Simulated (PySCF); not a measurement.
# NMR shielding calculation of C3H4B2Cl2

System: C3H4B2Cl2.
Method: GIAO WP04/pcSseg-1 NMR shielding, non-relativistic, gas phase (PySCF 2.14.0).

The geometry comes from this level: PBE0-D3(BJ)/def2-SVP. Figures and captions count atoms from 1; the log counts them from 0 in places.

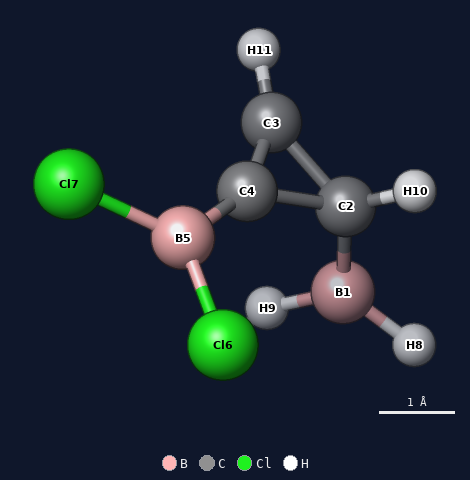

*The structure (ball-and-stick view, seen at a tilt; atoms are numbered from 1 in the order of the input).*

Bond lengths as drawn: B–C 1.52 to 1.54 Å, B–Cl 1.75 Å, B–H 1.21 Å, C–C 1.29 to 1.57 Å and C–H 1.09 to 1.10 Å.

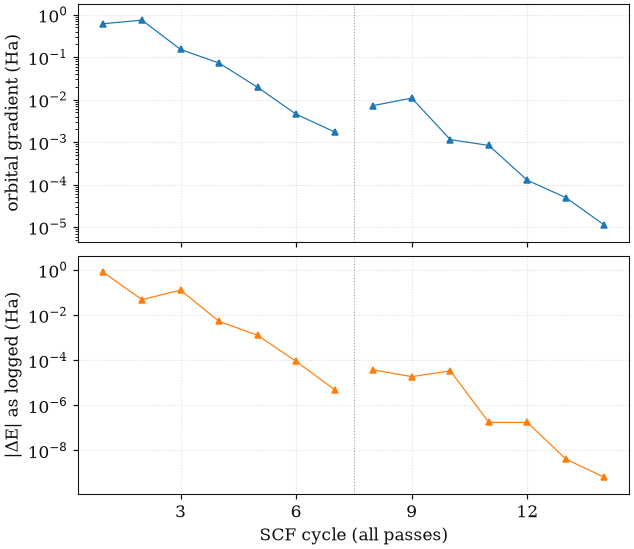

*Convergence of the self-consistent field: orbital gradient and size of the energy change against the SCF cycle. The dotted line marks the change from a coarse to the final integration grid.*

The first 7 cycles use a coarse grid, the final grid takes over at cycle 8, and the field converges after 14 cycles in all.

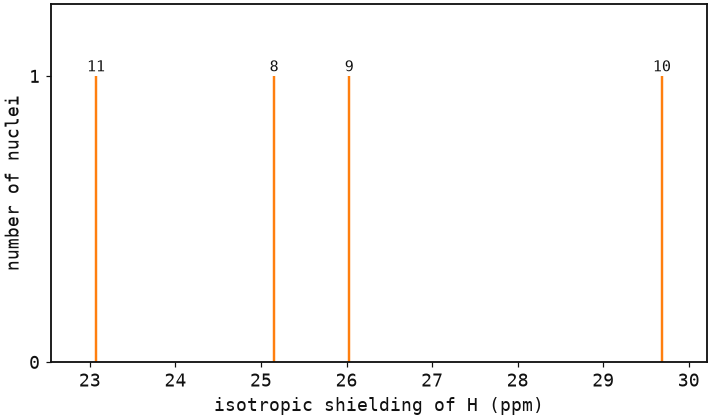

*Isotropic shieldings of the hydrogen nuclei in this fixed geometry, labelled by atom number; shielding grows to the right, so chemical shift grows to the left.*

The least shielded is H11 (23.1 ppm), the most shielded H10 (29.7 ppm).

These pictures come from the run below.

**The input**
```
{"job": {"kind": "nmr", "xc": "WP04", "basis": "pcSseg-1", "pop": false}, "charge": 0, "multiplicity": 1}
B     -1.514499    -0.792963     0.775047
C     -0.974395     0.170762    -0.292231
C     -0.198913     1.415132     0.060186
C      0.576205     0.421016    -0.236247
B      1.922649    -0.243020    -0.483298
Cl     1.989979    -1.858324    -1.145455
Cl     3.403967     0.604150    -0.099331
H     -2.379634    -1.597025     0.512959
H     -1.031283    -0.772012     1.885388
H     -1.420207     0.161439    -1.299143
H     -0.333651     2.465737     0.307629
```

The first line tells a small driver script what to run in PySCF; the rest is the geometry in Å.

Launched with:
```bash
OMP_NUM_THREADS=1 python <driver script> task.json out
```

**The program's output**
```
coarse grid: 11160 points
cycle   1  E = -1099.3397871645  dE =  7.740e-01  |g| = 6.143e-01  |ddm| = 3.139e+00
cycle   2  E = -1099.2918241864  dE =  4.796e-02  |g| = 7.441e-01  |ddm| = 1.205e+00
cycle   3  E = -1099.4193274604  dE = -1.275e-01  |g| = 1.519e-01  |ddm| = 7.054e-01
cycle   4  E = -1099.4245313243  dE = -5.204e-03  |g| = 7.280e-02  |ddm| = 1.799e-01
cycle   5  E = -1099.4258054002  dE = -1.274e-03  |g| = 1.952e-02  |ddm| = 6.363e-02
cycle   6  E = -1099.4258934114  dE = -8.801e-05  |g| = 4.542e-03  |ddm| = 1.889e-02
cycle   7  E = -1099.4258983275  dE = -4.916e-06  |g| = 1.735e-03  |ddm| = 6.950e-03
final grid: 101024 points
cycle   8  E = -1099.4719146589  dE = -3.698e-05  |g| = 7.256e-03  |ddm| = 2.625e-02
cycle   9  E = -1099.4718960672  dE =  1.859e-05  |g| = 1.087e-02  |ddm| = 1.910e-02
cycle  10  E = -1099.4719297524  dE = -3.369e-05  |g| = 1.147e-03  |ddm| = 1.222e-02
cycle  11  E = -1099.4719299271  dE = -1.747e-07  |g| = 8.365e-04  |ddm| = 1.465e-03
cycle  12  E = -1099.4719301009  dE = -1.738e-07  |g| = 1.263e-04  |ddm| = 6.523e-04
cycle  13  E = -1099.4719301051  dE = -4.136e-09  |g| = 4.941e-05  |ddm| = 1.693e-04
cycle  14  E = -1099.4719301057  dE = -6.380e-10  |g| = 1.113e-05  |ddm| = 4.949e-05
converged SCF energy = -1099.4719301057

GIAO shielding tensors (ppm)
atom      isotropic    diamagn.    paramagn.     s11        s22        s33       span
  0 B       18.345     193.152    -174.808    -44.764    -10.878    110.676    155.440
  1 C      143.640     251.063    -107.423     69.680    138.350    222.889    153.209
  2 C       19.393     258.509    -239.115   -115.879     28.866    145.192    261.070
  3 C       50.177     256.634    -206.457    -75.861     79.038    147.354    223.216
  4 B       43.342     194.487    -151.144     14.130     41.453     74.445     60.315
  5 Cl     671.659    1151.565    -479.906    390.057    764.759    860.163    470.106
  6 Cl     675.621    1150.111    -474.490    407.007    741.071    878.785    471.778
  7 H       25.153      29.484      -4.331     20.079     26.805     28.574      8.494
  8 H       26.031      29.968      -3.937     19.644     27.920     30.529     10.885
  9 H       29.686      30.900      -1.214     25.495     27.293     36.269     10.774
 10 H       23.072      32.009      -8.937     19.521     24.141     25.553      6.032
```

**Key numbers**

| quantity | value |
| --- | --- |
| outcome | converged |
| total energy | −1099.471930 hartree |
| HOMO | −8.99 eV |
| LUMO | −4.63 eV |
| dipole moment | 2.13 D |
| isotropic shielding, B | 18.3 to 43.3 ppm |
| isotropic shielding, C | 19.4 to 143.6 ppm |
| isotropic shielding, Cl | 671.7 to 675.6 ppm |
| isotropic shielding, H | 23.1 to 29.7 ppm |
| hardware | 1 CPU thread, shared host |
| wall time | 13 s |
| peak memory | 0.85 GiB |

Hardware used: one thread of Arm Neoverse V1. The machine was shared with other jobs.
